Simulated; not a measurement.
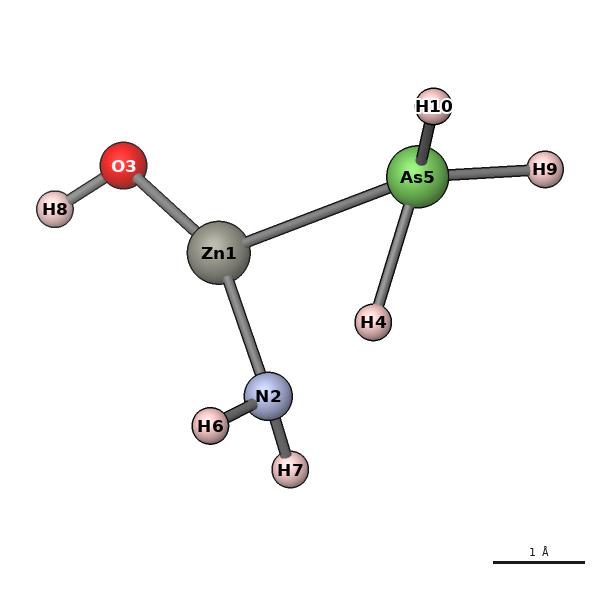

The view is orthographic, and the bar gives the scale. The geometry was computed by a saddle-point search with PBE0-D4/def2-TZVP.

Give an XYZ file in the frame of the picture: x to the right, y up, z towards the viewer, origin at the mean of the atomic positions.

```xyz
10
AsH6NOZn
Zn  -0.83   0.18  -0.64
N   -0.28  -1.40   0.34
O   -1.88   1.15  -1.72
H    0.88  -0.59   0.83
As   1.37   1.02   0.55
H   -0.92  -1.73   1.06
H   -0.04  -2.21  -0.22
H   -2.64   0.67  -2.06
H    2.78   1.11   0.03
H    1.55   1.80   1.83
```

Timing: the run behind this (10 atoms in its input) took 17 s of wall time on 8 threads of Arm Neoverse V2. The host was shared, so the time is rough. The program was a development build.
